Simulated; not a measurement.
# Vibrations at V_B-H4 in BN (F-43m)

Aim: the vibrational modes that V_B-H4 brings to BN (F-43m) at charge +1. Model: a cell of 64 host atoms with 1 B taken out and 4 H put in, relaxed beforehand.

Main program and level: unnamed code; plane-wave PAW DFT, r2SCAN; finite-displacement force constants among the atoms nearest to a defect, the others at rest.

**1. The structure**

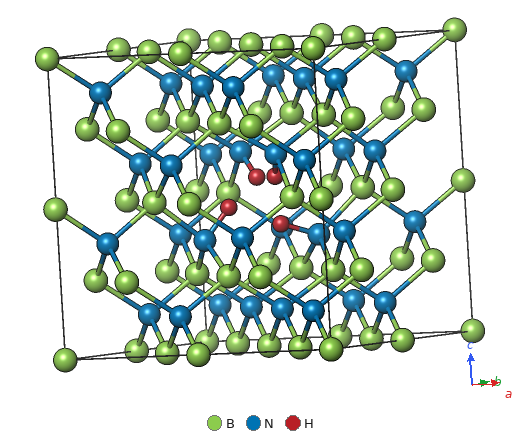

The starting structure, seen slightly off an axis (boron green, nitrogen blue, hydrogen red). Bonds to atoms that aren't drawn are left out. Some periodic images of atoms are drawn too.

The cell holds 67 atoms: 31 B, 32 N and 4 H. Its edges and angles: a = 7.219 Å, b = 7.219 Å, c = 7.219 Å, α = 90.0°, β = 90.0°, γ = 90.0°. It derives from BN (space group F-43m). Nearest the centre at fractional (0.500, 0.500, 0.500): H65 at 0.81 Å, H66 at 0.82 Å, H64 at 0.85 Å, H67 at 0.87 Å, N53 at 1.75 Å, N8 at 1.75 Å, N31 at 1.76 Å, N46 at 1.76 Å. The cell carries charge +1.

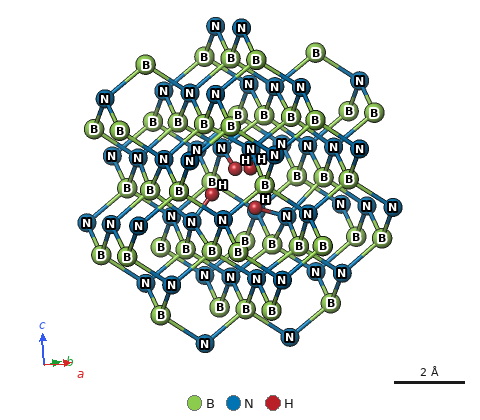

The atoms within 5 Å of the centre.

Coordinates:

```xyz
67
Lattice="7.2195 0.0000 0.0000 0.0000 0.0000 -7.2195 0.0000 7.2195 0.0000" Properties=species:S:1:pos:R:3 pbc="T T T"
B    -0.0008   -0.0001    0.0031
B    -0.0056    1.7974   -1.7944
B     1.7962    1.7965    0.0087
B     1.8028   -0.0027   -1.8002
N     0.8709    2.7022   -0.8691
N     0.8989    0.8960   -2.7052
N     2.7071    0.8913   -0.8924
N     2.5914    2.6192   -2.5818
B    -0.0143    3.6096    0.0144
B     0.0055    5.4226   -1.7944
B     1.7969    5.4227   -0.0031
B     1.7383    3.6036   -1.7356
N     0.9027    6.3201   -0.9003
N     0.9004    4.5075   -2.6986
N     2.7012    4.5081   -0.8983
N     2.7091    6.3108   -2.7078
B     0.0135    0.0006   -3.6067
B     0.0023    1.8002   -5.4145
B     1.7732    1.7829   -3.6131
B     1.7981    0.0036   -5.4170
N     0.9039    2.7129   -4.5120
N     0.8996    0.9014   -6.3131
N     2.7078    0.9030   -4.5110
N     2.7077    2.7035   -6.3167
B    -0.0007    3.6096   -3.6052
B    -0.0049    5.4181   -5.4168
B     1.7758    5.4409   -3.6030
B     1.7612    3.6116   -5.4607
N     0.8952    6.3227   -4.5090
N     0.8820    4.5133   -6.3309
N     2.6011    4.6207   -4.6360
N     2.7041    6.3383   -6.3355
B     3.6090   -0.0029   -0.0085
B     3.6135    1.7767   -1.7644
B     5.4172    1.8001    0.0003
B     5.4201    0.0038   -1.7952
N     4.5137    2.7115   -0.9011
N     4.5130    0.9017   -2.7040
N     6.3160    0.9018   -0.8973
N     6.3183    2.7029   -2.7066
B     3.6073    3.6091    0.0032
B     3.6044    5.4411   -1.7764
B     5.4180    5.4170    0.0066
B     5.4593    3.6095   -1.7640
N     4.5112    6.3210   -0.8934
N     4.6386    4.6227   -2.6051
N     6.3299    4.5125   -0.8826
N     6.3418    6.3418   -2.7010
B     3.6106   -0.0009   -3.6079
B     3.6109    1.7478   -5.4645
B     5.4661    1.7474   -3.6083
B     5.4226   -0.0071   -5.4204
N     4.6059    2.5710   -4.6036
N     4.5137    0.8799   -6.3392
N     6.3415    0.8804   -4.5111
N     6.3133    2.7084   -6.3108
B     3.6052    5.4652   -5.4612
B     5.4694    5.4717   -3.6017
B     5.4300    3.6193   -5.4274
N     4.5134    6.3203   -4.5097
N     4.5054    4.5142   -6.3098
N     6.3133    4.5158   -4.5028
N     6.3173    6.3151   -6.3158
H     3.0678    3.3676   -3.0018
H     3.2323    4.0178   -4.2000
H     4.2206    4.0574   -3.2839
H     3.9473    2.8851   -3.9444
```

The cell's shortest repeat is 7.2 Å.

**2. Vibrational modes, charge +1**

Displacing only the atoms next to the defect is far cheaper than the whole cell and serves for modes that stay there; each atom costs up to six self-consistent solves.

The 14 atoms nearest to the defect's starting centre are displaced in turn, the others stay at rest.

The choice cuts a shell of neighbours at 2.62 Å, so modes on the outermost atoms depend on the cut, which can also split degenerate modes.

File phon.qp1/input.yaml:

```yaml
crystal:
  lattice:
    - [7.21946078, 0.0, 0.0]
    - [0.0, 0.0, -7.21946078]
    - [0.0, 7.21946078, 0.0]
  atoms:
    - { symbol: B, position: [-0.0001143833, -0.00043229538, -1.163595e-05] }
    - { symbol: B, position: [-0.00078250236, 0.24854812937, 0.24896901075] }
    - { symbol: B, position: [0.24879339482, -0.00120169902, 0.24884389734] }
    - { symbol: B, position: [0.24972045319, 0.24935899755, -0.00037101788] }
    - { symbol: "N", position: [0.12063049185, 0.12037768379, 0.3742974011] }
    - { symbol: "N", position: [0.12451470797, 0.37471223, 0.12410252039] }
    - { symbol: "N", position: [0.37497635419, 0.12361450092, 0.12346234686] }
    - { symbol: "N", position: [0.35894502786, 0.35762018751, 0.36280090289] }
    - { symbol: B, position: [-0.00197824498, -0.00199314486, 0.49997801139] }
    - { symbol: B, position: [0.00076430351, 0.24854990747, 0.75110866898] }
    - { symbol: B, position: [0.24889291554, 0.00042450967, 0.7511168424] }
    - { symbol: B, position: [0.24077520007, 0.24039915413, 0.4991478787] }
    - { symbol: "N", position: [0.12504112695, 0.12470958189, 0.8754309914] }
    - { symbol: "N", position: [0.12472107896, 0.37379396507, 0.624359145] }
    - { symbol: "N", position: [0.37415471476, 0.1244342652, 0.62443430994] }
    - { symbol: "N", position: [0.37524383126, 0.3750744774, 0.87413243935] }
    - { symbol: B, position: [0.00186789566, 0.49957815601, 7.899991e-05] }
    - { symbol: B, position: [0.00031247625, 0.74998131769, 0.24934829217] }
    - { symbol: B, position: [0.2456069927, 0.50046917775, 0.24695438605] }
    - { symbol: B, position: [0.24906626903, 0.7503306953, 0.00050121079] }
    - { symbol: "N", position: [0.12520112347, 0.62498081162, 0.37577777267] }
    - { symbol: "N", position: [0.12461355972, 0.87444945828, 0.12486285262] }
    - { symbol: "N", position: [0.37507125267, 0.62484478466, 0.12507351073] }
    - { symbol: "N", position: [0.37505695266, 0.87495440621, 0.37446886433] }
    - { symbol: B, position: [-9.118716e-05, 0.4993753145, 0.49997558436] }
    - { symbol: B, position: [-0.00067283867, 0.75031107768, 0.75048361322] }
    - { symbol: B, position: [0.24596782088, 0.49907036287, 0.753640368] }
    - { symbol: B, position: [0.24395306287, 0.75638959624, 0.50025498906] }
    - { symbol: "N", position: [0.12399547947, 0.62456604708, 0.87578677618] }
    - { symbol: "N", position: [0.1221677932, 0.87691588983, 0.62515526709] }
    - { symbol: "N", position: [0.3602913333, 0.64214992984, 0.64002833534] }
    - { symbol: "N", position: [0.37456215836, 0.87756247881, 0.87794982042] }
    - { symbol: B, position: [0.49989700156, 0.00117507173, -0.00040554922] }
    - { symbol: B, position: [0.50052496998, 0.24439067731, 0.24609744962] }
    - { symbol: B, position: [0.75035550301, -3.614851e-05, 0.24934272582] }
    - { symbol: B, position: [0.75076626511, 0.24865541592, 0.00052939677] }
    - { symbol: "N", position: [0.62520717727, 0.12480995118, 0.37557581554] }
    - { symbol: "N", position: [0.62511695151, 0.37454181535, 0.12489493447] }
    - { symbol: "N", position: [0.87485231552, 0.1242912755, 0.12491289787] }
    - { symbol: "N", position: [0.87518266208, 0.37490177982, 0.37439135104] }
    - { symbol: B, position: [0.49966692098, -0.00044029647, 0.49991720427] }
    - { symbol: B, position: [0.49925629991, 0.24605747532, 0.75367542618] }
    - { symbol: B, position: [0.75047772824, -0.00091093723, 0.75033553913] }
    - { symbol: B, position: [0.7561866392, 0.24434467303, 0.49996746265] }
    - { symbol: "N", position: [0.62487065423, 0.12375227734, 0.87555252092] }
    - { symbol: "N", position: [0.64251553586, 0.36084815088, 0.64031093724] }
    - { symbol: "N", position: [0.8767775707, 0.12224608648, 0.62504361487] }
    - { symbol: "N", position: [0.87843387741, 0.37412399412, 0.87843555896] }
    - { symbol: B, position: [0.50012273453, 0.49975276095, -0.0001275041] }
    - { symbol: B, position: [0.50015725397, 0.75690950327, 0.24209995479] }
    - { symbol: B, position: [0.75714031657, 0.4998048773, 0.24203846482] }
    - { symbol: B, position: [0.75111354942, 0.75081084471, -0.00098847743] }
    - { symbol: "N", position: [0.63797943601, 0.63766890122, 0.35611667684] }
    - { symbol: "N", position: [0.62520961875, 0.87806705861, 0.12187679898] }
    - { symbol: "N", position: [0.87839494108, 0.62485783596, 0.12194974333] }
    - { symbol: "N", position: [0.87448553096, 0.87413435281, 0.37514954792] }
    - { symbol: B, position: [0.49937499326, 0.75644890481, 0.75700463171] }
    - { symbol: B, position: [0.75759034791, 0.49888120903, 0.75790550441] }
    - { symbol: B, position: [0.75212866347, 0.7517671971, 0.50133176157] }
    - { symbol: "N", position: [0.62517047546, 0.6246521625, 0.87545082356] }
    - { symbol: "N", position: [0.62405903439, 0.8740026111, 0.62528730623] }
    - { symbol: "N", position: [0.87448759002, 0.62370372788, 0.62550069645] }
    - { symbol: "N", position: [0.87504316596, 0.87482337662, 0.87473641236] }
    - { symbol: H, position: [0.42493355433, 0.41578967537, 0.46646723731] }
    - { symbol: H, position: [0.44771953963, 0.58176087539, 0.55652756792] }
    - { symbol: H, position: [0.58460975195, 0.45487179498, 0.56201562555] }
    - { symbol: H, position: [0.54676411446, 0.54635239114, 0.39962128029] }
  host:
    repeats: [2, 2, 2]
    atoms:
      - { symbol: B, position: [0.0, 0.0, 0.0] }
      - { symbol: B, position: [0.0, 0.5, 0.5] }
      # ... 6 more atoms of the perfect host
total_charge: 1
basis:
  ecutwfc: 500
  xc_grid: 2
hamiltonian:
  xc: r2scan
kpoints:
  mp_grid: { grid: [1, 1, 1] }
scf:
  occupations: { method: fermi_dirac, width: 0.01 }
  max_iter: 80
output: {}
checkpoint:
  read: "../qp1.relax_smeared.run"
  write: "../phon.qp1.run"
  compress: false
  write_wavefunctions: false
  write_every: 100000
phonons:
  supercell: [1, 1, 1]
  displaced_sites: [7, 18, 26, 30, 33, 41, 43, 45, 52, 58, 63, 64, 65, 66]
```

Run with:

```
> dft run input.yaml --threads 4 --pin off --max-ram 8478MiB --backend cpu --events-out ev --progress --plain --runs-dir out
```

Numbers of over 12 decimals in the logs are rounded to 6 here.

What it wrote:

```text
[... repeated set-up lines and file paths are left out, and long positions are rounded to six places ...]
Warning: basis.xc_grid 2: finite-displacement phonons take 5 at the least, and a number is run as typed, so the frequencies can be off [figures from the program's tests cut]
Engine: dft, x86_64-unknown-linux-gnu
Pseudopotentials: kind: paw
Pseudopotential: B, paw, valence charge 3, recommended cutoff 500 eV (meta_gga), B.paw
Pseudopotential: N, paw, valence charge 5, recommended cutoff 500 eV (meta_gga), N.paw
Pseudopotential: H, paw, valence charge 1, recommended cutoff 500 eV (meta_gga), H.paw
Functional definition: r2SCAN
  parameter k0 = 0.174
  parameter k1 = 0.065
  parameter a1 = 4.9479
  exchange = r2scan_x(k0 = k0, k1 = k1, a1 = a1)
  correlation = r2scan_c
Crystal: 67 atoms, lattice volume = 376.283 Å³
Basis set: ecut = 500 eV, 9627 PW (Γ), exchange–correlation on 108×108×108 points (8 copies of the dense FFT grid, shifted against one another)
Bands: 195, of which v1, the nominal top of the filled ones, is band 128 counted from 1 (127 counted from 0)
Symmetry: 1 space group operations
k-points: 1
Non-local potential: B, projectors of the file, l = 0: 2, l = 1: 2, l = 2: 1
Non-local potential: N, projectors of the file, l = 0: 2, l = 1: 2, l = 2: 1
Non-local potential: H, projectors of the file, l = 0: 2, l = 1: 1
PAW form: soft (Blöchl's): semilocal exchange-correlation on the pseudo side does not see the compensation charge
PAW frozen core: B, regenerated for the run's functional (the file was generated under x = pbe(κ = 0.804, μ = 0.219515), c = pbe(β = 0.066725))
PAW frozen core: N, regenerated for the run's functional (the file was generated under x = pbe(κ = 0.804, μ = 0.219515), c = pbe(β = 0.066725))
PAW one-centre angular grid: B, 302 points (default); XC on 160 Gauss nodes
PAW one-centre angular grid: N, 302 points (default); XC on 160 Gauss nodes
PAW one-centre angular grid: H, 302 points (default); XC on 160 Gauss nodes
Initial density: read from a saved state, or passed on in memory by an earlier SCF of this step, an earlier step, the calling program or the single point that the run made first
Initial wavefunctions: those read from a saved state, or passed on in memory by an earlier step or the calling program
Functional: x = r2scan, c = r2scan; τ floored in thin density (d = 2e-4 eV/Å³)
iter 1 solved again at ethr=1.00e-12 eV; its pass at ethr=3.10e-3 eV (dr2=9.46e-10 eV) is discarded
SCF iter   1: F=—  HF=-17320.546985 eV  |F-HF|=—  |Δ(HF+E_count)|=         —  Δρ=8.46e-7  dr2=8.96e-10  dr2_τ=2.60e-10  ethr=1.00e-12  ⟨swp⟩=2.0  Hψ=656  notcnv=0
preconditioner: auto → Resta (q_TF=auto, 2.559 Å⁻¹)  ε∞=3.5  [insulator: Δε(μ)=5.102 eV  Ē_g=19.191 eV  σ=0.010 eV  W_gap=1.00  n_scr=92 (ndim 8)  ℏωp=30.6 eV  f_vac=0.000  D(μ)=0.00/eV (n_scr^D=0)  ε∞_Penn≈3.5]
SCF iter   2: F=—  HF=-17320.546985 eV  |F-HF|=—  |Δ(HF+E_count)|=  9.71e-10  Δρ=4.94e-7  dr2=3.15e-10  dr2_τ=1.14e-10  ethr=1.00e-12  ⟨swp⟩=1.0  Hψ=195  notcnv=0
SCF iter   3: F=—  HF=-17320.546985 eV  |F-HF|=—  |Δ(HF+E_count)|=  5.97e-10  Δρ=8.71e-8  dr2=2.77e-11  dr2_τ=6.92e-11  ethr=1.00e-12  ⟨swp⟩=4.0  Hψ=650  notcnv=0
SCF iter   4: F=-17320.546985 eV  HF=-17320.546985 eV  |F-HF|=3.64e-12  |Δ(HF+E_count)|=  6.18e-11  Δρ=2.32e-8  dr2=2.41e-12  dr2_τ=7.66e-12  ethr=1.00e-12  ⟨swp⟩=3.0  Hψ=455  notcnv=0
SCF 1 converged in 4 iterations: F = -17320.546985 eV  dr2 = 2.41e-12
[...]
SCF 2 converged in 2 iterations: F = -17320.546985 eV  dr2 = 4.96e-13
[...]
SCF 3 converged in 7 iterations: F = -17320.546878 eV  dr2 = 2.18e-12
[...]
SCF 4 converged in 4 iterations: F = -17320.546878 eV  dr2 = 6.58e-13
[...]
SCF 5 converged in 7 iterations: F = -17320.546879 eV  dr2 = 1.83e-12
[...]
SCF 6 converged in 4 iterations: F = -17320.546877 eV  dr2 = 6.18e-13
[...]
SCF 10 converged in 4 iterations: F = -17320.546876 eV  dr2 = 5.99e-13
[...]
SCF 11 converged in 7 iterations: F = -17320.546878 eV  dr2 = 1.70e-12
[...]
SCF 12 converged in 4 iterations: F = -17320.546878 eV  dr2 = 6.62e-13
[...]
SCF 13 converged in 7 iterations: F = -17320.546877 eV  dr2 = 2.41e-12
[...]
SCF 14 converged in 4 iterations: F = -17320.546879 eV  dr2 = 6.07e-13
[...]
SCF 82 converged in 4 iterations: F = -17320.546877 eV  dr2 = 6.32e-13
[...]
SCF 83 converged in 7 iterations: F = -17320.546877 eV  dr2 = 2.66e-12
[...]
SCF 84 converged in 4 iterations: F = -17320.546880 eV  dr2 = 6.60e-13
[...]
SCF 85 converged in 7 iterations: F = -17320.546874 eV  dr2 = 2.44e-12
[...]
SCF 86 converged in 4 iterations: F = -17320.546877 eV  dr2 = 5.47e-13
SCF converged after 2 iterations
Free energy (F): -17320.546985 eV
Harris-Foulkes:  -17320.546985 eV  (|F-HF|=0.00e0)
Internal energy: -17320.546985 eV  (E = F + TS)
E sigma→0 (E₀):  -17320.546985 eV
Fermi energy:    13.549580 eV
--- Per-component energies (eV) ---
  E_band       = 679.518676
  E_kinetic    = 5986.030585
  E_local      = -5733.964314  (includes V_loc(G=0)·N_el)
  E_nonlocal   = 1785.591154
  E_hartree    = 1629.701321
  E_xc         = -2957.551591
  E_vxc        = -4096.500642  (∫ρ·V_xc dr)
  E_paw        = -6629.192901  (= ΣΔE_a)
  E_vpaw       = -745.564167  (= ΣTr[D̂ρ^β])
  E_aug_tail   = -0.001670  (compensation charges beyond the density's cutoff)
  E_vtau       = 224.525088  (kinetic-family band-sum trace: ∫τ·v_τ [+ j·A + Jᵃ·Aᵃ] dr)
  E_ewald      = -11399.641798
  E_core_change = -1.517771  (= ΣΔE_core)
  E_smearing   = -0.000000  (= −TS)
  E_closure    = -0.000000  (closes the sum)
  E_deformation_potential = 20.841219  (in the stress; not in F)
  Σ components = -17320.546985   (vs F -17320.546985, Δ=0.00e0)
--- Forces (eV/Å), atoms counted from 1 ---
  atom   1  B     -0.00019597     0.00029719     0.00025528
  atom   2  B      0.00004193     0.00008890    -0.00019144
  [... 5 atoms left out ...]
  atom   8  N      0.00044841     0.00131103    -0.00036156
  [... 10 atoms left out ...]
  atom  19  B     -0.00000559     0.00034407    -0.00089490
  [... 11 atoms left out ...]
  atom  31  N     -0.00049995     0.00041160    -0.00058160
  [... 14 atoms left out ...]
  atom  46  N      0.00048783     0.00028790     0.00093671
  [... 6 atoms left out ...]
  atom  53  N     -0.00025944     0.00094519     0.00069872
  [... 5 atoms left out ...]
  atom  59  B     -0.00085992    -0.00020403     0.00091129
  [... 4 atoms left out ...]
  atom  64  H      0.00000478    -0.00063013    -0.00084341
  atom  65  H      0.00039082    -0.00169495     0.00037030
  atom  66  H     -0.00129602    -0.00073554    -0.00028515
  atom  67  H      0.00070847     0.00019216     0.00031328
  max |Σ_I F_I| component: 3.53e-3 eV/Å
--- Band table (eV) ---
  k-point 0: bands = ["-10.5913", "-8.9310", "-8.5822", "-8.5789", [... 187 left out ...] "24.4879", "24.6380", "24.8457", "24.8537"]
--- Phonons: 84 displaced members + reference (amplitude 0.0025 Å, Σ member SCF iterations 462) ---
  symmetry images taken by strict's conditions (phonons.symmetry_images: auto; settled by no image being taken that strict refuses)
  force constants formed among 14 of 67 sites (N 7, B 18, B 26, N 30, B 33, B 41, B 43, N 45, N 52, B 58, H 63, H 64, H 65, H 66); the other 53 at rest. The modes move the named sites alone.
  the frequencies, the zero-point energy and the sums are of the block with the acoustic sum rule laid on its rows. Row sums over every site: 4.3e-2 eV/Å² at the most
  transpose residual: 3.9e-4 eV/Å²
  largest component of a force at the reference: 1.7e-3 eV/Å on a named site, 1.0e-3 eV/Å on a site at rest
  frequencies among the named sites at Γ of the cell (cm⁻¹): 299.60 337.31 524.00 626.98 635.44 641.98 698.72 726.18 737.22 746.35 749.74 760.80 782.01 788.98 874.11 889.67 893.58 917.59 930.00 935.19 943.90 945.96 949.05 958.30 967.64 980.36 990.70 1011.15 [...]
  unstable modes among the named sites: 0
  frequencies as built, with no sum rule (cm⁻¹): 299.66 337.36 524.19 627.20 635.59 642.18 698.76 726.21 737.31 746.63 749.53 760.84 782.00 789.28 874.13 889.73 893.60 917.60 930.04 935.16 943.94 945.95 948.98 958.35 967.69 980.38 990.70 1011.16 1018.52 [...]
  zero-point energy: 3.066249 eV/cell   skipped modes (ω ≤ 0): 0
  not written: the harmonic force-constant file, the file of eigenvectors (these modes' are written with the force constants), the density of states and the dispersion, which are of every site
```

Wall time 1.7 min (4 threads of AMD EPYC 9R45, shared host); peak memory 0.79 GiB; 6.4 min of CPU time.

Frequencies (cm⁻¹): 300, 337, 524, 627, 635, 642, 699, 726, 737, 746, 750, 761, 782, 789, 874, 890, 894, 918, 930, 935, 944, 946, 949, 958, 968, 980, 991, 1011, 1019, 1025, 1044, 1054, 1121, 1133, 1146, 1269, 1280, 1299, 3883, 3918, 3965, 4064.

The highest modes, neighbours within 0.3 cm⁻¹ together, with the atoms that hold the largest share of the mass-weighted motion:

```tsv
mode (cm⁻¹)	modes	mostly on	share
4064	1	3 H atoms	0.93
3965	1	2 H atoms	0.94
3918	1	H64	0.89
3883	1	H67	0.92
1299	1	4 H atoms	0.83
1280	1	4 H atoms	0.87
1269	1	4 H atoms	0.84
1146	1	3 H atoms	0.51
1133	1	3 H atoms	0.69
1121	1	4 H atoms	0.71
1054	1	2 B atoms	0.61
1044	1	5 B atoms	0.73
```

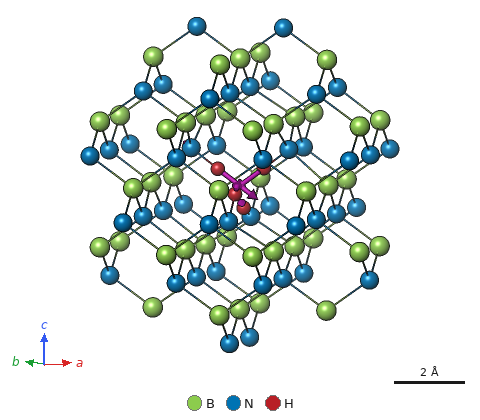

Displacements in the mode at 4064 cm⁻¹; arrows are exaggerated.

The same force constants with one atom's mass changed (harmonic; one of equivalent atoms and modes; a selection: the three modes with most weight on each atom were tried, and rows pass where the shift fits the atom's share). 0.113 u is the muon, whose zero-point motion makes the harmonic value poor.

```tsv
atom	mass (u)	new mass (u)	mode (cm⁻¹)	with the new mass (cm⁻¹)	old over new
H64	1.008	0.113	3918	11412	0.343
H64	1.008	2.014	3918	2857	1.371
H64	1.008	3.016	3918	2403	1.630
```

**3. Outcome**

```json
{
  "atoms displaced": "14",
  "highest modes": "4064, 3965, 3918, 3883 cm⁻¹",
  "highest mode lies on": "3 H atoms, share 0.93"
}
```

What this shows: The highest mode among the displaced atoms lies at 4064 cm⁻¹, with a share of 0.93 on 3 H atoms. More than 3 % above the host's highest zone-centre mode (1274 cm⁻¹, from a linear-response run of the host's unit cell, which may be at another functional or a lower cutoff, so it is good to some per cent) lie 4064 cm⁻¹ (3 H atoms), 3965 cm⁻¹ (2 H atoms), 3918 cm⁻¹ (H64), 3883 cm⁻¹ (H67). A mode above the host's spectrum can't spread into the crystal, and holding atoms can only lower the highest mode, so that one is local unless the host has higher modes off the zone centre. In the relaxed cell the nearest neighbours of H65 are N31 at 0.98 Å, H66 at 1.35 Å and H67 at 1.36 Å. The highest mode is shared by several hydrogen atoms, so no shift for one replaced atom is given for it. Limits: harmonic modes at zero temperature, the far atoms held, one cell of 67 atoms sampled at the zone centre, and r2SCAN's own bond lengths, which move frequencies by a few per cent. The run warns that the grid of the exchange–correlation energy is coarse for finite displacements.

[Logs are printed without paths, hosts, clocks, repeated set-up lines and the standing remarks that a program may print on its own settings, such as how far it seeks lower states.]

[Hosts, paths, dates, database ids (printed as entryN), source tags and the programs' standing remarks are cut or masked in the printed files.]

[For some hosts the program warned that the k-mesh of the response run may be too coarse for force constants and the static dielectric constant; such warnings are not shown here.]
